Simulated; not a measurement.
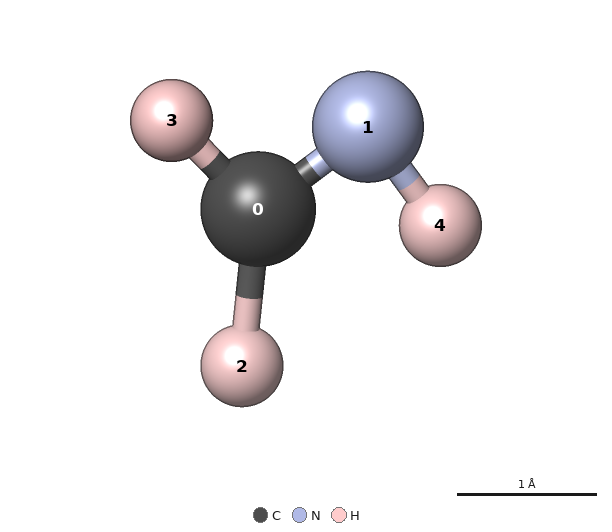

The structure as it stands in the input. Atoms are numbered from 0, in the order of the input.

Input:

```yaml
crystal:
  periodic: [false, false, false]
  atoms:
    - {symbol: C, position_ang: [-0.023071, -0.271809, 0.025837]}
    - {symbol: N, position_ang: [0.640429, 0.429492, -0.215044]}
    - {symbol: H, position_ang: [-1.152836, -0.224304, 0.348370]}
    - {symbol: H, position_ang: [0.550532, -0.986224, -0.089210]}
    - {symbol: H, position_ang: [-0.015054, 1.052845, -0.069953]}
basis:
  gaussian: {orbitals: def2-SVP}
hamiltonian: {xc: pbe, dispersion: d4}
relax: {f_tol: 0.03, max_steps: 250}
```

Command:

```sh
dft run in.yaml --threads 2 --pin off --events-out ev --progress --plain --max-ram 4352MiB
```

Output (its end):

```
504 factors; their error is unknown
mean field -2569.70023362 eV, -94.4347417803 hartree, gradient 2.2e-5 eV, S^2 0.000000; 1 other end points of the search recorded, 0 dependent functions left out
the calculation of the forces begins
reference -2569.70025519 eV, -94.4347425728 hartree; 8, 8 occupied and 35, 35 virtual orbitals, 504 factors
Total energy: -2569.73713004 eV, -94.4360976986 hartree
Atom 0 at    -0.036973    -0.383792     0.037544 Å, force     0.010982     0.012107     0.000416 eV/Å
Atom 1 at     0.642994     0.662585    -0.231873 Å, force    -0.006101    -0.028313    -0.000360 eV/Å
Atom 2 at    -1.109658    -0.406038     0.348866 Å, force    -0.003355     0.006151    -0.001927 eV/Å
Atom 3 at     0.454379    -1.378800    -0.033848 Å, force     0.004431     0.007423    -0.001870 eV/Å
Atom 4 at     0.049259     1.506045    -0.120689 Å, force    -0.005956     0.002632     0.003741 eV/Å
Dipole moment:    -0.358467    -0.041766     0.106192 e Å
```

Timing: the run behind this (5 atoms in its input) needed 3.2 s (wall time) on 2 threads of Arm Neoverse V2. The host was shared with other jobs. The program was a development build.
